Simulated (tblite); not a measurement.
# C₃H₉Si (charge +1): relaxed scan

- system: C₃H₉Si, charge +1
- method: GFN2-xTB relaxed scan under a harmonic restraint, gas phase (tblite 0.8.0)

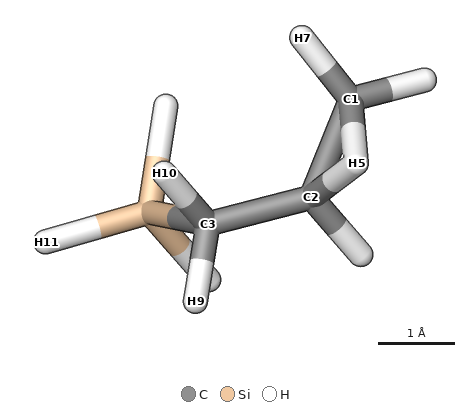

Fig. 1: The input geometry (stick view, seen at a tilt; atoms are numbered from 1 in the order of the input).

**Input file**
```
{"job": {"xc": "GFN2-xTB", "basis": "xTB", "coordinate": [["d", [4, 0], 1], ["d", [4, 1], -1]], "kind": "drive"}, "charge": 1, "multiplicity": 1}
C      1.701092     0.453460     0.541832
C      0.841684    -0.112824    -0.432441
C     -0.326848    -0.879396    -0.156291
Si    -1.860589     0.430140    -0.079820
H      2.001773    -0.618386    -0.051108
H      2.389415     1.244460     0.287586
H      1.509270     0.297025     1.593482
H      0.979106     0.198073    -1.465625
H     -0.591694    -1.580305    -0.940943
H     -0.321851    -1.367879     0.813128
H     -2.987476    -0.450529     0.184965
H     -1.464241     1.313730     1.014371
H     -1.863707     1.092578    -1.378561
```

The first line tells a small driver script what to run in tblite; the rest is the geometry in Å.

Hardware: 1 CPU thread, shared host.

Command:
```bash
OMP_NUM_THREADS=1 python <driver script> task.json out
```

**Log**
```
point  coordinate     E/eV
  0      0.015     -332.85030
  1      0.157     -332.71124
  2      0.298     -332.60420
  3      0.442     -332.53094
  4      0.581     -332.49345
  5      0.715     -332.47587
  6      0.840     -332.45457
  7      0.958     -332.41744
```

**Key numbers**

```csv
quantity,value
outcome,converged
peak memory,0.19 GiB
```

Time and hardware: the tblite run behind this (13 atoms in its input) took 0.45 s (wall time) on one thread of Arm Neoverse V2. The machine was shared, so the time is rough.
